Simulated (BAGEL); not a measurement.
# singlet [BH3O3]2+: a chain of runs

Aim: a single-point energy (singlet [BH3O3]2+, HF/def2-SVP), then a single-point energy (doublet [BH3O3]+, NEVPT2(3,3)/def2-SVP) of BH3O3. 

Program for the calculation: BAGEL 1.2.2.

4 further runs of the same task are left out: 2 that didn't finish, 2 set aside as unsound or not needed.

## 1. Starting point

[BH3O3]2+: 7 atoms, total charge +2, spin state singlet. As SMILES of the parent species, `OB(O)O`. Geometry: relaxed at PBE0-D4/def2-TZVP. That shape belongs to the parent species and isn't relaxed for this state.

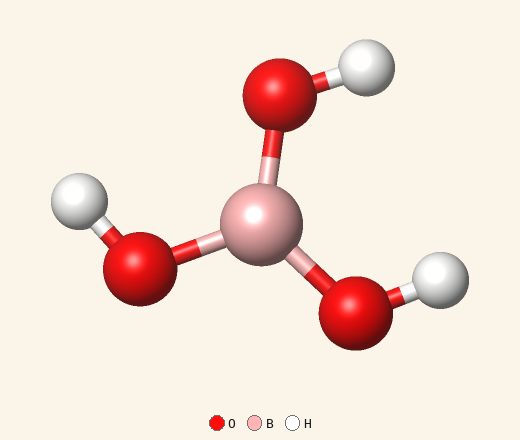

The structure, seen from a chosen angle (oxygen red, boron pink, hydrogen white).

## 2. The energy at HF/def2-SVP (density fitting with svp-jkfit) (run 1)

The input, calc.json:

```json
{ "bagel": [

{
  "title": "molecule",
  "basis": "svp",
  "df_basis": "svp-jkfit",
  "angstrom": "false",
  "geometry": [
    { "atom": "O", "xyz": [ -2.09702908,  1.51669419,  0.60830284 ] },
    { "atom": "B", "xyz": [ -0.02305466, -0.01285014,  0.43218036 ] },
    { "atom": "O", "xyz": [  0.94713073, -0.88684847,  2.64580555 ] },
    { "atom": "O", "xyz": [  1.13515848, -0.72055257, -1.78654708 ] },
    { "atom": "H", "xyz": [ -2.75408685,  2.11384764, -0.96659491 ] },
    { "atom": "H", "xyz": [  2.39390505, -1.94301640,  2.37066142 ] },
    { "atom": "H", "xyz": [  0.39778735, -0.06746322, -3.30380818 ] }
  ]
},
{
  "title": "hf",
  "charge": 2
},
{
  "title": "print",
  "file": "orbitals.molden",
  "orbitals": "true"
}

]}
```

Run with:

```bash
$ BAGEL_NUM_THREADS=1 BAGEL calc.json > calc.out
```

What it wrote:

```text
* using 1 threads per process

  ===============================================================
  ===============================================================

  *** Geometry ***

  { "atom" : "O", "xyz" : [     -2.097029,      1.516694,      0.608303 ] },
  { "atom" : "B", "xyz" : [     -0.023055,     -0.012850,      0.432180 ] },
  { "atom" : "O", "xyz" : [      0.947131,     -0.886848,      2.645806 ] },
  { "atom" : "O", "xyz" : [      1.135158,     -0.720553,     -1.786547 ] },
  { "atom" : "H", "xyz" : [     -2.754087,      2.113848,     -0.966595 ] },
  { "atom" : "H", "xyz" : [      2.393905,     -1.943016,      2.370661 ] },
  { "atom" : "H", "xyz" : [      0.397787,     -0.067463,     -3.303808 ] },

  Number of auxiliary basis functions:      360

  Since a DF basis is specified, we compute 2- and 3-index integrals:
    o Being stored without compression. Storage requirement is 0.015 GB

  Number of basis functions:       71
  Number of electrons      :       32

    * METHOD: MOLECULE                             0.08

  *** RHF ***

  === Nuclear Repulsion ===
   116.2296345423

      * DIIS with orbital gradients will be used.

  === RHF iteration (svp) ===
      0       -249.52657410          0.02206283           0.02
      1       -249.48611546          0.02918315           0.02
      2       -249.69669046          0.00712579           0.02
      3       -249.71044180          0.00406083           0.02
      4       -249.71458718          0.00132594           0.02
      5       -249.71535364          0.00106515           0.02
      6       -249.71580361          0.00082805           0.02
      7       -249.71637074          0.00052343           0.02
      8       -249.71675730          0.00018247           0.02
      9       -249.71674999          0.00014677           0.02
     10       -249.71677059          0.00003437           0.02
     11       -249.71677095          0.00001506           0.02
     12       -249.71677109          0.00000748           0.02
     13       -249.71677112          0.00000390           0.02
     14       -249.71677113          0.00000203           0.02
     15       -249.71677113          0.00000088           0.02
     16       -249.71677113          0.00000045           0.02
     17       -249.71677113          0.00000014           0.02
     18       -249.71677113          0.00000004           0.02
     19       -249.71677113          0.00000004           0.02
     20       -249.71677113          0.00000003           0.02
     21       -249.71677113          0.00000003           0.02
     22       -249.71677113          0.00000003           0.02
     23       -249.71677113          0.00000003           0.02
     24       -249.71677113          0.00000002           0.02
     25       -249.71677113          0.00000001           0.02
     26       -249.71677113          0.00000001           0.02
    * SCF iteration converged.

    * Permanent dipole moment:
           (   -0.173501,     0.108067,     0.300757) a.u.

    * METHOD: HF                                   0.60

    * METHOD: PRINT                                0.00

  ===============================================================
```

Run time: 0.96 s. Hardware: 1 thread of Intel Xeon 6975P-C (Granite Rapids), shared host; peak memory 0.24 GiB.

## 3. Doublet [BH3O3]+: a single-point energy at NEVPT2(3,3)/def2-SVP (density fitting with svp-jkfit, 2 states averaged) (run 2)

The input, job.json:

```json
{ "bagel" : [

{
  "title" : "molecule",
  "basis" : "svp",
  "df_basis" : "svp-jkfit",
  "geometry" : [
    { "atom" : "O", "xyz" : [    -2.09702908,     1.51669419,     0.60830284 ] },
    { "atom" : "B", "xyz" : [    -0.02305466,    -0.01285014,     0.43218036 ] },
    { "atom" : "O", "xyz" : [     0.94713073,    -0.88684847,     2.64580555 ] },
    { "atom" : "O", "xyz" : [     1.13515848,    -0.72055257,    -1.78654708 ] },
    { "atom" : "H", "xyz" : [    -2.75408685,     2.11384764,    -0.96659491 ] },
    { "atom" : "H", "xyz" : [     2.39390505,    -1.94301640,     2.37066142 ] },
    { "atom" : "H", "xyz" : [     0.39778735,    -0.06746322,    -3.30380818 ] }
  ]
},

{
  "title" : "hf",
  "charge" : 2
},

{
  "title" : "casscf",
  "nstate" : 2,
  "nact" : 3,
  "nclosed" : 14,
  "charge" : 1,
  "nspin" : 1,
  "active" : [6, 16, 27],
  "maxiter" : 200,
  "natocc" : "true"
},

{
  "title" : "nevpt2",
  "nstate" : 2,
  "nact" : 3,
  "nclosed" : 14,
  "charge" : 1,
  "nspin" : 1,
  "active" : [6, 16, 27],
  "maxiter" : 200,
  "natocc" : "true",
  "ncore" : 4
}

]}
```

Run with:

```bash
$ BAGEL_NUM_THREADS=1 BAGEL job.json > job.out
```

What it wrote:

```text
* using 1 threads per process

  ===============================================================
  ===============================================================

  *** Geometry ***

  { "atom" : "O", "xyz" : [     -2.097029,      1.516694,      0.608303 ] },
  { "atom" : "B", "xyz" : [     -0.023055,     -0.012850,      0.432180 ] },
  { "atom" : "O", "xyz" : [      0.947131,     -0.886848,      2.645806 ] },
  { "atom" : "O", "xyz" : [      1.135158,     -0.720553,     -1.786547 ] },
  { "atom" : "H", "xyz" : [     -2.754087,      2.113848,     -0.966595 ] },
  { "atom" : "H", "xyz" : [      2.393905,     -1.943016,      2.370661 ] },
  { "atom" : "H", "xyz" : [      0.397787,     -0.067463,     -3.303808 ] },

  Number of auxiliary basis functions:      360

  Since a DF basis is specified, we compute 2- and 3-index integrals:
    o Being stored without compression. Storage requirement is 0.015 GB

  Number of basis functions:       71
  Number of electrons      :       32

    * METHOD: MOLECULE                             0.09

  *** RHF ***

  === Nuclear Repulsion ===
   116.2296345423

      * DIIS with orbital gradients will be used.

  === RHF iteration (svp) ===
      0       -249.52657410          0.02206283           0.03
      1       -249.48611546          0.02918315           0.02
      2       -249.69669046          0.00712579           0.02
      3       -249.71044180          0.00406083           0.02
      4       -249.71458718          0.00132594           0.02
      5       -249.71535364          0.00106515           0.02
      6       -249.71580361          0.00082805           0.02
      7       -249.71637074          0.00052343           0.02
      8       -249.71675730          0.00018247           0.02
      9       -249.71674999          0.00014677           0.02
     10       -249.71677059          0.00003437           0.02
     11       -249.71677095          0.00001506           0.02
     12       -249.71677109          0.00000748           0.02
     13       -249.71677112          0.00000390           0.02
     14       -249.71677113          0.00000203           0.02
     15       -249.71677113          0.00000088           0.02
     16       -249.71677113          0.00000045           0.03
     17       -249.71677113          0.00000014           0.02
     18       -249.71677113          0.00000004           0.02
     19       -249.71677113          0.00000004           0.02
     20       -249.71677113          0.00000003           0.02
     21       -249.71677113          0.00000003           0.02
     22       -249.71677113          0.00000003           0.02
     23       -249.71677113          0.00000003           0.02
     24       -249.71677113          0.00000002           0.02
     25       -249.71677113          0.00000001           0.02
     26       -249.71677113          0.00000001           0.02
    * SCF iteration converged.

    * Permanent dipole moment:
           (   -0.173501,     0.108067,     0.300757) a.u.

    * METHOD: HF                                   0.69

  ---------------------------
      CASSCF calculation
  ---------------------------

    ==== Active orbitals : =====
         Orbital 6
         Orbital 16
         Orbital 27
    ============================

    * nstate   :      2
    * nclosed  :     14
    * nact     :      3
    * nvirt    :     54
  === CASSCF iteration (svp) ===

    * Using the second-order algorithm

      0  0      -250.49901807     3.30e-02      0.01
      0  1      -249.61051834     0.00e+00      0.01

      1  0      -250.53753931     4.65e-03      0.15
      1  1      -249.75028645     0.00e+00      0.15

      2  0      -250.53857169     1.59e-02      0.16
      2  1      -249.75390538     0.00e+00      0.16

      3  0      -250.57867461     2.25e-03      0.14
      3  1      -249.77531527     0.00e+00      0.14

      4  0      -250.57973815     1.28e-02      0.11
      4  1      -249.86254323     0.00e+00      0.11

      5  0      -250.57421211     7.16e-03      0.18
      5  1      -249.97916927     0.00e+00      0.18

      6  0      -250.55925681     1.18e-03      0.14
      6  1      -250.05152230     0.00e+00      0.14

      7  0      -250.55997199     4.29e-04      0.14
      7  1      -250.05517527     0.00e+00      0.14

      8  0      -250.56376826     1.37e-02      0.16
      8  1      -250.35526537     0.00e+00      0.16

      9  0      -250.56992467     5.95e-03      0.14
      9  1      -250.52893258     0.00e+00      0.14

     10  0      -250.57366856     8.45e-04      0.14
     10  1      -250.53767130     0.00e+00      0.14

     11  0      -250.58095810     4.56e-04      0.12
     11  1      -250.53814047     0.00e+00      0.12

     12  0      -250.58223916     6.87e-05      0.11
     12  1      -250.53820401     0.00e+00      0.11

     13  0      -250.58229130     9.18e-06      0.12
     13  1      -250.53817058     0.00e+00      0.12

     14  0      -250.58229978     3.50e-06      0.12
     14  1      -250.53816276     0.00e+00      0.12

     15  0      -250.58230171     1.07e-06      0.12
     15  1      -250.53816086     0.00e+00      0.12

     16  0      -250.58230217     2.92e-07      0.12
     16  1      -250.53816041     0.00e+00      0.12

     17  0      -250.58230227     7.50e-08      0.12
     17  1      -250.53816030     0.00e+00      0.12

     18  0      -250.58230230     1.87e-08      0.12
     18  1      -250.53816028     0.00e+00      0.12

     19  0      -250.58230230     5.16e-09      0.11
     19  1      -250.53816027     0.00e+00      0.11

    * Second-order optimization converged. *

     guess   0:   closed .1.                  open 1..
     guess   1:   closed 1..                  open .1.

  === FCI iteration ===

      0  0      -250.57235203     5.39e-02      0.00
      0  1      -250.53722966     1.27e-02      0.00

      1  0      -250.58230044     5.25e-04      0.00
      1  1      -250.53815954     3.20e-04      0.00

      2  0      -250.58230229     5.14e-05      0.00
      2  1      -250.53816027     2.42e-06      0.00

      3  0 *    -250.58230230     1.29e-15      0.00
      3  1 *    -250.53816027     4.45e-15      0.00

     * ci vector, state   0, <S^2> = 0.7500
       a2.     0.9980601749
       a.2    -0.0590642702

     * ci vector, state   1, <S^2> = 0.7500
       2a.    -0.9996870485

    * METHOD: CASSCF                               2.57

    * freezing 4 orbitals

  === DF-NEVPT2 calculation ===

    * 3-index integral transformation done
    * assembly done

      NEVPT2 state 0 correlation energy:   -0.5880767820      0.09

          (+0)     -0.4567706732
          (+0)'    -0.0373930063
          (+1)     -0.0177426291
          (+1)'    -0.0012804540
          (+2)     -0.0002918208
          (-1)     -0.0528797932
          (-1)'    -0.0083651200
          (-2)     -0.0133532853

      NEVPT2 state 0 total energy:       -251.1703790838

    * METHOD: NEVPT2                               0.14

  ===============================================================
```

Wall time 3.9 s (1 thread of Intel Xeon 6975P-C (Granite Rapids), shared host); peak memory 0.24 GiB.

## 4. Outcome

| quantity | value |
| --- | --- |
| run 1, HF/def2-SVP: total energy | -249.71677 Eh |
| run 1, HF/def2-SVP: HOMO energy | -26.86 eV |
| run 1, HF/def2-SVP: LUMO energy | -21.28 eV |
| run 1, HF/def2-SVP: HOMO–LUMO gap | 5.57 eV |
| doublet [BH3O3]+: energy of root 0 | -251.17038 Eh |
